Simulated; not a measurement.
## As (Pm-3m, 1 atom in the cell): a soft mode frozen in

Which phase does As (Pm-3m, 1 atom in the cell) fall into along its unstable mode, and how much energy does it gain?

Calculated with an electronic-structure code; DFT PBEsol, scalar-relativistic, plane waves, PAW.

This is not the structure that As takes at ambient pressure and room temperature (space group No. 166); it is a model or a phase of other conditions.

### Step 1. Set-up

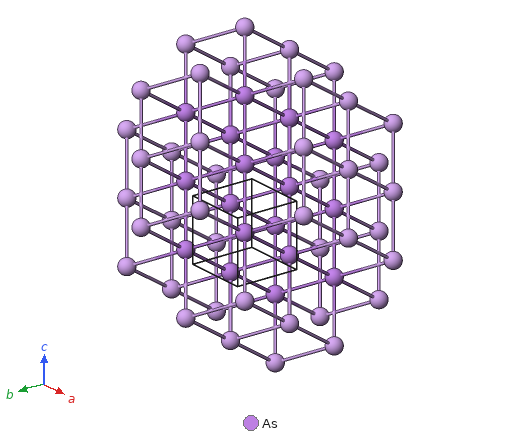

Start, viewed from a free direction; arsenic purple. 3×2×3 cells are drawn. Some periodic images of atoms are drawn too.

### Step 2. Phonons on a q mesh

The cell comes from relaxations at this level that are not shown. Stability and thermal properties need the whole zone. Linear response on a 4×4×4 q mesh gives force constants as far as a supercell of that size would.

File input.yaml:

```yaml
crystal:
  lattice:
    - [2.6885784294, 0.0, 0.0]
    - [0.0, 2.6885784294, 0.0]
    - [0.0, 0.0, 2.6885784294]
  atoms:
    - { symbol: As, position: [0.5, 0.5, 0.5] }
kpoints:
  mp_grid: { grid: [16, 16, 16] }
hamiltonian:
  xc: pbesol
scf:
  occupations: { method: methfessel_paxton, width: 0.15 }
output:
  eigenvalues: true
phonons:
  method: dfpt
  qmesh: [4, 4, 4]
  temperatures: { t_max: 1000, t_step: 50 }
  qpath:
    path:
      - [[0.0, 0.0, 0.0], [0.0, 0.5, 0.0], [0.5, 0.5, 0.0], [0.0, 0.0, 0.0], [0.5, 0.5, 0.5], [0.0, 0.5, 0.0]]
      - [[0.5, 0.5, 0.5], [0.5, 0.5, 0.0]]
    npoints: 10
```

On the command line:

```bash
$ dft run input.yaml --threads 4 --pin off --max-ram 7168MiB --backend cpu --events-out ev --progress --plain --runs-dir out
```

Numbers of over 12 decimals in the logs are rounded to 6 here.

Output:

```text
Engine: dft, aarch64-unknown-linux-gnu
Pseudopotentials: kind: paw
Pseudopotential: As, paw, valence charge 15, recommended cutoff 420 eV (normal), As.paw
Functional definition: PBEsol
  exchange = pbesol_x
  correlation = pbesol_c
Crystal: 1 atoms, lattice volume = 19.434 Å³
Basis set: ecut = 420 eV, 389 PW (Γ), exchange–correlation on 36×36×36 points (8 copies of the dense FFT grid, shifted against one another)
Bands: 12, of which v1, the nominal top of the filled ones, is band 8 counted from 1 (7 counted from 0)
Symmetry: 48 space group operations
k-points: 165 of 4096
Non-local potential: As, projectors of the file, l = 0: 2, l = 1: 2, l = 2: 3, l = 3: 1
PAW form: soft (Blöchl's): semilocal exchange-correlation on the pseudo side does not see the compensation charge
PAW frozen core: As, regenerated for the run's functional, and the local potential with it (the file was generated under x = pbe(κ = 0.804, μ = 0.219515), c = pbe(β = 0.066725))
PAW one-centre angular grid: As, 590 points (default); XC on 64 Gauss nodes
Initial density: superposition of atomic densities (neutral atoms: chi_scale 0, normalization atom), corrected by the library's trained network
Initial wavefunctions: pseudopotential atomic-orbital guess
Functional: x = pbesol(κ = 0.804, μ = 0.123457), c = pbesol(β = 0.046)
SCF iter   1: F=—  HF=-4812.946414 eV  |F-HF|=—  |Δ(HF+E_count)|=         —  Δρ=9.83e-4  dr2=6.79e-5  ethr=1.77e-3  ⟨swp⟩=5.1  Hψ=11785  notcnv=0
preconditioner: auto → none  [insulator: Δε(μ)=0.160 eV  Ē_g=15.172 eV  σ=0.150 eV  W_gap=0.61  n_scr=6 (ndim 8)  ℏωp=18.8 eV  f_vac=0.001  D(μ)=0.17/eV (n_scr^D=0)  ε∞_Penn≈2.5]
SCF iter   2: F=—  HF=-4812.946098 eV  |F-HF|=—  |Δ(HF+E_count)|=   3.16e-4  S|Δr|=    0.00e0  Δρ=4.51e-4  dr2=1.67e-5  ethr=4.53e-7  ⟨swp⟩=2.0  Hψ=4541  notcnv=0
SCF iter   3: F=—  HF=-4812.946117 eV  |F-HF|=—  |Δ(HF+E_count)|=   1.89e-5  S|Δr|=    0.00e0  Δρ=1.77e-4  dr2=2.76e-6  ethr=1.11e-7  ⟨swp⟩=2.1  Hψ=3083  notcnv=0
SCF iter   4: F=—  HF=-4812.946121 eV  |F-HF|=—  |Δ(HF+E_count)|=   3.44e-6  S|Δr|=    0.00e0  Δρ=2.45e-5  dr2=1.51e-7  ethr=1.84e-8  ⟨swp⟩=2.2  Hψ=2998  notcnv=0
SCF iter   5: F=—  HF=-4812.946120 eV  |F-HF|=—  |Δ(HF+E_count)|=   1.25e-7  S|Δr|=    0.00e0  Δρ=8.23e-6  dr2=1.60e-8  ethr=1.01e-9  ⟨swp⟩=2.0  Hψ=3131  notcnv=0
SCF iter   6: F=—  HF=-4812.946120 eV  |F-HF|=—  |Δ(HF+E_count)|=   1.66e-8  S|Δr|=    0.00e0  Δρ=4.24e-7  dr2=2.47e-11  ethr=1.07e-10  ⟨swp⟩=2.0  Hψ=3153  notcnv=0
SCF iter   7: F=-4812.946120 eV  HF=-4812.946120 eV  |F-HF|=0.00e0  |Δ(HF+E_count)|=  1.55e-11  S|Δr|=    0.00e0  Δρ=3.67e-8  dr2=3.01e-13  ethr=1.00e-12  ⟨swp⟩=5.8  Hψ=7609  notcnv=0
SCF 1 converged in 7 iterations: F = -4812.946120 eV  dr2 = 3.01e-13
  greatest PAW one-centre occupation: 0.999 electrons in one spin orbital (limit 2), on the As atom at site 0 (counted from 0), in its partial waves of l = 2
NSCF: frozen V_eff on 165 k-points
NSCF: frozen V_eff on 405 k-points
DFPT response loops at q = (0, 0, 0) (fractional): preconditioner auto → Kerker (q_TF=auto, 2.613 Å⁻¹) (partly filled bands, converged f_vac=0.000); β = 1.00, the filter's whole step (`scf.mixing.beta` (0.50) is not read by the response loops under this deck's `scf.mixing.preconditioner`; to damp them name `kerker` or `kerker_dos`, under which they read `scf.mixing.beta`, and type it under 1.00, their step now; both keys bind the ground state too); Broyden in place of MSR1
NSCF: frozen V_eff on 2592 k-points
DFPT response loops at q = (0, 0, 0.25) (fractional): mixed as the last ones told, above
NSCF: frozen V_eff on 1458 k-points
DFPT response loops at q = (0, 0, -0.5) (fractional): mixed as the last ones told, above
NSCF: frozen V_eff on 4608 k-points
DFPT response loops at q = (0, 0.25, 0.25) (fractional): mixed as the last ones told, above
NSCF: frozen V_eff on 2592 k-points
DFPT response loops at q = (0, 0.25, -0.5) (fractional): mixed as the last ones told, above
NSCF: frozen V_eff on 1458 k-points
DFPT response loops at q = (0, -0.5, -0.5) (fractional): mixed as the last ones told, above
NSCF: frozen V_eff on 4352 k-points
DFPT response loops at q = (0.25, 0.25, 0.25) (fractional): mixed as the last ones told, above
NSCF: frozen V_eff on 4608 k-points
DFPT response loops at q = (0.25, 0.25, -0.5) (fractional): mixed as the last ones told, above
NSCF: frozen V_eff on 2592 k-points
DFPT response loops at q = (0.25, -0.5, -0.5) (fractional): mixed as the last ones told, above
NSCF: frozen V_eff on 810 k-points
DFPT response loops at q = (-0.5, -0.5, -0.5) (fractional): mixed as the last ones told, above
SCF converged after 7 iterations
Stability not checked: this state was not tested for a lower state beside it, because cold or Methfessel-Paxton smearing, or corrected tetrahedra, fill the levels in a way that the test cannot read (fill_not_monotonic; see scf.lower_state_search)
Free energy (F): -4812.946120 eV
Harris-Foulkes:  -4812.946120 eV  (|F-HF|=0.00e0)
Internal energy: -4812.947028 eV  (E = F + TS)
E sigma→0 (E₀):  -4812.946347 eV
Entropy (-TS):   0.000908 eV (0.908 meV/atom)
Fermi energy:    11.856250 eV
--- Per-component energies (eV) ---
  E_band       = -213.064885
  E_kinetic    = 102.990019
  E_local      = -1535.095338  (includes V_loc(G=0)·N_el)
  E_nonlocal   = -668.254467
  E_hartree    = 867.633275
  E_xc         = -78.986853
  E_vxc        = -79.606447  (∫ρ·V_xc dr)
  E_paw        = -1792.631688  (= ΣΔE_a)
  E_vpaw       = 231.634820  (= ΣTr[D̂ρ^β])
  E_aug_tail   = 0.000007  (compensation charges beyond the density's cutoff)
  E_ewald      = -1709.568412
  E_core_change = 0.966429  (= ΣΔE_core)
  E_smearing   = 0.000908  (= −TS)
  E_closure    = -0.000000  (closes the sum)
  Σ components = -4812.946120   (vs F -4812.946120, Δ=0.00e0)
--- Band table (eV; the first three rows and the last of 165) ---
  k-point 0: bands = [... 4 lower, -24.0740, -3.2947, 16.0585, 16.0585, 16.0585, 20.4689, 20.4689, 22.3987]
  k-point 1: bands = [... 4 lower, -24.0739, -3.2212, 15.0579, 16.1237, 16.1237, 20.5360, 21.2061, 22.8651]
  k-point 2: bands = [... 4 lower, -24.0737, -3.0024, 13.1878, 16.3157, 16.3157, 20.7357, 21.8974, 24.6385]
  k-point 164: bands = [... 4 lower, -24.0297, 7.0265, 10.0060, 10.0060, 10.0060, 17.7550, 17.7550, 17.7550]
--- Phonons (Γ-DFPT): 1 representative perturbation + reference (Σ response iterations 3) ---
  ASR residual: 6.688e-6 → 0.000e0 eV/Å²; symmetrization residual: 4.487e-11 eV/Å²
  ASR residual per site (eV/Å²): 6.69e-6
  Γ frequencies (cm⁻¹): 0.00 0.00 0.00
--- Phonons (arbitrary-q DFPT): 10 irreducible q on the 4×4×4 mesh ---
  q = [0.0000, 0.0000, 0.0000] (star 1, of the zone-centre solve; hermiticity 0.00e0, symmetrization 6.71e-6): 0.00 0.00 0.00
  q = [0.0000, 0.0000, 0.2500] (star 6, 2 solved perturbations in 2016 linear systems a pass and spin channel, the states on 1296 of 4096 k-point pairs; hermiticity 2.35e-13, symmetrization 1.44e-12): 57.23 57.23 139.06
  q = [0.0000, 0.0000, -0.5000] (star 3, 2 solved perturbations in 1134 linear systems a pass and spin channel, the states on 729 of 4096 k-point pairs; hermiticity 8.71e-14, symmetrization 3.69e-12): 65.29 65.29 152.87
  q = [0.0000, 0.2500, 0.2500] (star 12, 2 solved perturbations in 3528 linear systems a pass and spin channel, the states on 2304 of 4096 k-point pairs; hermiticity 6.52e-14, symmetrization 2.42e-13): 80.29 132.04 164.13
  q = [0.0000, 0.2500, -0.5000] (star 12, 3 solved perturbations on 1296 of 4096 k-point pairs; hermiticity 1.94e-13, symmetrization 1.36e-13): 81.17 87.36 155.18
  q = [0.0000, -0.5000, -0.5000] (star 3, 2 solved perturbations in 1134 linear systems a pass and spin channel, the states on 729 of 4096 k-point pairs; hermiticity 3.02e-13, symmetrization 3.89e-13): 93.35 97.72 97.72
  q = [0.2500, 0.2500, 0.2500] (star 8, 1 solved perturbation on 2176 of 4096 k-point pairs; hermiticity 2.03e-13, symmetrization 4.05e-12): 152.88 152.88 192.17
  q = [0.2500, 0.2500, -0.5000] (star 12, 2 solved perturbations in 3528 linear systems a pass and spin channel, the states on 2304 of 4096 k-point pairs; hermiticity 2.01e-14, symmetrization 3.44e-13): -48.74 156.41 178.60
  q = [0.2500, -0.5000, -0.5000] (star 6, 2 solved perturbations in 2016 linear systems a pass and spin channel, the states on 1296 of 4096 k-point pairs; hermiticity 1.66e-13, symmetrization 3.05e-13): -51.10 -51.10 164.48
  q = [-0.5000, -0.5000, -0.5000] (star 1, 1 solved perturbation on 405 of 4096 k-point pairs; hermiticity 1.36e-13, symmetrization 9.75e-13): -195.58 -195.58 -195.58
  sum rule: each row above includes the acoustic sum rule's correction from the zone centre's row sums; it moved no ω² by more than (0.16 cm⁻¹)²
  mesh force constants: q→R imaginary residual 0.00e0; ASR residual 6.688e-6 → 0.000e0 eV/Å²; symmetrization residual 5.329e-15 eV/Å²
  interpolated dispersion: 62 rows × 3 modes
  density of states and harmonic sums: on the 24×24×24 q-mesh, interpolated from the force constants of a 4×4×4 supercell (no non-analytic term)
  largest difference from the sums on the solved wave vectors: F 5.52e-2 eV, S 8.04e-5 and C_V 2.53e-5 eV/K
  zero-point energy: 0.021097 eV/cell   skipped modes (ω ≤ 0): 113, of them read as no rigid motion or as one in doubt: 110 (1.769e-1 modes/cell left out, lowest -195.58 cm⁻¹)   left out of the sums: 5.90e-2 of the cell's modes: C_V's classical limit lies that fraction below 3 k_B per atom; for a crystal, a wire or a layer, F and S can be off by more, and a phonons.interpolated_qmesh denser along its periods is the remedy for the sampling
```

Elapsed: 94 s, on 4 threads of Arm Neoverse V1, shared host; peak memory 1.4 GiB.

Reading the cycles: dr2 is the Hartree energy of the density residual (eV), the measure of convergence; HF is the Harris–Foulkes estimate of the energy, which meets the free energy F at convergence.

Numbers from this step:

- volume per atom: 19.43 Å³
- gap on the k-mesh: 0 eV
- sum-rule residual before enforcement: 6.69e-6 eV/Å²
- lowest frequency on the path: -195.6 cm⁻¹
- highest frequency on the path or at a solved wavevector: 192.2 cm⁻¹
- lowest mode on the q mesh (acoustic modes at Γ apart): -195.6 cm⁻¹

Frequencies (cm⁻¹) solved at each irreducible wavevector; negative means imaginary. Frequencies by wavevector, by row:

```tsv
q in reciprocal lattice units	star	mode 1	mode 2	mode 3
0 0 0	1	0	0	0
0 0 0.25	6	57.2	57.2	139.1
0 0 -0.5	3	65.3	65.3	152.9
0 0.25 0.25	12	80.3	132	164.1
0 0.25 -0.5	12	81.2	87.4	155.2
0 -0.5 -0.5	3	93.3	97.7	97.7
0.25 0.25 0.25	8	152.9	152.9	192.2
0.25 0.25 -0.5	12	-48.7	156.4	178.6
0.25 -0.5 -0.5	6	-51.1	-51.1	164.5
-0.5 -0.5 -0.5	1	-195.6	-195.6	-195.6
```

Interpolated from a 4×4×4 q mesh. The phonon branches at the labelled points (cm⁻¹):

```tsv
point	branch 1	branch 2	branch 3
Γ	0	0	0
X	65	65	153
M	93	98	98
Γ	0	0	0
R	-196	-196	-196
X	65	65	153
jump to R	-196	-196	-196
M	93	98	98
```

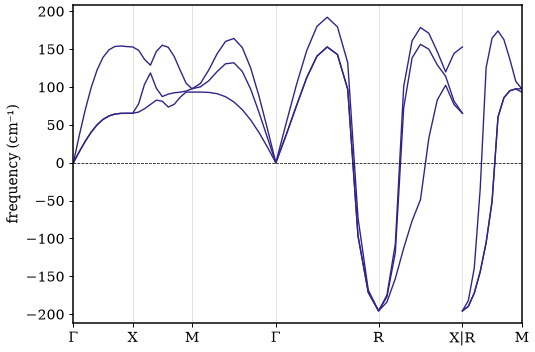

Phonon branches along the path.

Symmetry leaves 10 wavevectors to solve. The lowest mode among them, the acoustic zeros apart, lies at q = (-0.5, -0.5, -0.5) and is imaginary, 195.6i cm⁻¹, so the energy falls along it.

### Step 3. The mode frozen in, largest atomic shift 0 Å

The mode followed lies at q = (-0.5, -0.5, -0.5) with frequency 195.6i cm⁻¹ and is 3-fold degenerate, the softest among the wavevectors solved. At small amplitude the distorted cell has space group no. 74 by a symmetry search on the positions. The undistorted cell that holds it gives the zero of energy on the same k mesh.

System of this step: As. The structure is cubic, space group Pm-3m (No. 221). The conventional cell has a = 2.689 Å, b = 2.689 Å, c = 2.689 Å, α = 90.00°, β = 90.00°, γ = 90.00°. Nearest to As lie 6 As at 2.69 Å.

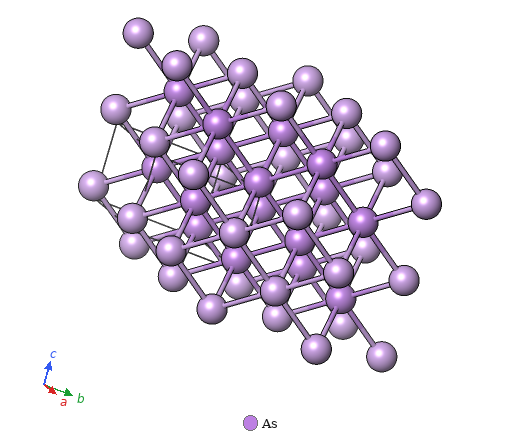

The cell of this step (arsenic purple). 2×2×2 cells are drawn. Some periodic images of atoms are drawn too.

File input.yaml:

```yaml
crystal:
  lattice:
    - [2.6885784294, 2.6885784294, 0.0]
    - [2.6885784294, 0.0, 2.6885784294]
    - [2.6885784294, 0.0, -2.6885784294]
  atoms:
    - { symbol: As, position: [0.5, 0.25, 0.75] }
    - { symbol: As, position: [0.5, 0.75, 0.25] }
kpoints:
  mp_grid: { grid: [14, 14, 14] }
hamiltonian:
  xc: pbesol
scf:
  occupations: { method: methfessel_paxton, width: 0.15 }
output:
  forces: true
  stress: true
  eigenvalues: true
```

Output:

```text
[...]
Crystal: 2 atoms, lattice volume = 38.869 Å³
Basis set: ecut = 420 eV, 749 PW (Γ), exchange–correlation on 54×54×54 points (8 copies of the dense FFT grid, shifted against one another)
Bands: 19, of which v1, the nominal top of the filled ones, is band 15 counted from 1 (14 counted from 0)
Symmetry: 96 space group operations
[...]
k-points: 104 of 2744
[...]
--- Band table (eV; the first three rows and the last of 104) ---
  k-point 0: bands = [... 11 lower, 7.0263, 10.0059, 10.0059, 10.0059, 16.0584, 16.0584, 16.0584, 17.7549]
  k-point 1: bands = [... 11 lower, 6.6160, 10.0110, 10.0110, 10.2554, 15.6829, 15.6829, 15.8249, 17.7072]
  k-point 2: bands = [... 11 lower, 5.6809, 10.0340, 10.0340, 10.7192, 14.8668, 14.8668, 15.2535, 17.7674]
  k-point 103: bands = [... 11 lower, 1.4290, 5.5513, 6.1133, 11.2033, 13.2114, 17.4195, 19.1201, 19.3960]
[key lines of the parts left out:]
SCF converged after 5 iterations
Free energy (F): -9625.886623 eV
Fermi energy:    11.861311 eV
P = ⅓ Tr σ = 0.0551 GPa (0.551 kbar)
```

Elapsed: 1 s, on 4 threads; peak memory 0.35 GiB.

This step gave:

```yaml
pressure: 0.05508 GPa
energy_from_the_undistorted_cell: 0 meV/atom
```

The run ends at a pressure of 0.06 GPa.

### Step 4. The mode frozen in, largest atomic shift 0.14 Å

The atoms are moved along the unstable eigenvector, the largest shift by 0.14 Å, with the cell fixed.

input.yaml, the sections that differ from step 3:

```yaml
crystal:
  lattice:
    - [2.6885784294, 2.6885784294, 0.0]
    - [2.6885784294, 0.0, 2.6885784294]
    - [2.6885784294, 0.0, -2.6885784294]
  atoms:
    - { symbol: As, position: [0.5368205548, 0.2131794452, 0.7131794452] }
    - { symbol: As, position: [0.4631794452, 0.7868205548, 0.2868205548] }
# kpoints, hamiltonian, scf, output: as in step 3
```

Output:

```text
[...]
Crystal: 2 atoms, lattice volume = 38.869 Å³
Basis set: ecut = 420 eV, 749 PW (Γ), exchange–correlation on 54×54×54 points (8 copies of the dense FFT grid, shifted against one another)
Bands: 19, of which v1, the nominal top of the filled ones, is band 15 counted from 1 (14 counted from 0)
Symmetry: 8 space group operations
[...]
k-points: 428 of 2744
[...]
--- Band table (eV; the first three rows and the last of 428) ---
  k-point 0: bands = [... 11 lower, 7.1509, 9.6656, 10.1151, 10.1939, 15.1816, 15.2628, 16.2476, 17.7314]
  k-point 1: bands = [... 11 lower, 6.7483, 9.6620, 10.1626, 10.3689, 15.0328, 15.1276, 15.9055, 17.8749]
  k-point 2: bands = [... 11 lower, 5.8245, 9.6575, 10.1781, 10.7581, 14.5208, 14.8443, 15.1517, 18.0886]
  k-point 427: bands = [... 11 lower, 1.2630, 5.6388, 6.1430, 11.3230, 13.2555, 17.3686, 19.2471, 19.3599]
[key lines of the parts left out:]
SCF converged after 6 iterations
Free energy (F): -9625.981188 eV
Fermi energy:    12.048543 eV
P = ⅓ Tr σ = 3.3323 GPa (33.323 kbar)
```

The job ended after 3.8 s (4 threads; peak memory 0.52 GiB).

Numbers from this step:

```
pressure                         : 3.332 GPa
energy from the undistorted cell : -47.46 meV/atom
```

The energy, extrapolated to zero smearing, is -47.46 meV/atom against the undistorted cell.

The run ends at a pressure of 3.33 GPa, with forces up to 0.0083 eV/Å.

### Step 5. Energy along the mode, all amplitudes (two of the runs are shown above)

An imaginary frequency means negative curvature, so the energy should fall and then rise again as anharmonic terms take over.

Numbers from this step:

| Quantity | Value |
| --- | --- |
| depth at the lowest point sampled | 47.46 meV/atom |
| largest atomic shift at that point | 0.14 Å |

The energy from the parent by largest atomic shift:

```tsv
largest atomic shift (Å)	energy from the parent (meV/atom)
0.000	0
0.040	-9.22
0.080	-29.3
0.140	-47.5
0.220	1.97
0.320	233
```

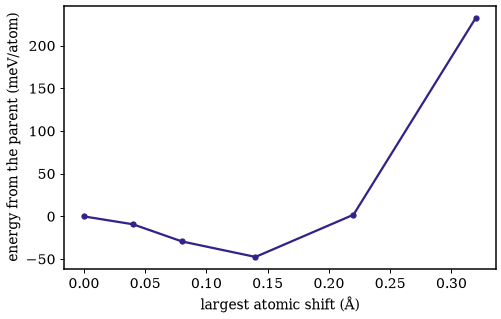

Energy from the parent, plotted against largest atomic shift.

Displacement at unit largest shift by atom:

```tsv
atom	x (Å)	y (Å)	z (Å)	size
As1	-0.707	0.707	0.000	1.000
As2	0.707	-0.707	0.000	1.000
```

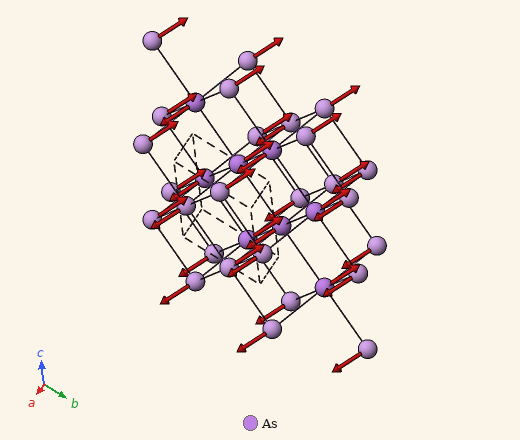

Displacement at unit largest shift as arrows, the longest 1.000 Å. 1×2×2 cells are drawn. Some periodic images of atoms are drawn too.

The lowest of the steps tried is at 0.14 Å, 47.5 meV/atom below the parent; the bottom of the well need not coincide with a step.

[end of part 1 of 2]

[Logs are printed without paths, hosts, clocks, repeated set-up lines and the standing remarks that a program may print on its own settings, such as how far it seeks lower states.]

[Hosts, paths, dates, database ids (printed as entryN), source tags and the programs' standing remarks are cut or masked in the printed files.]
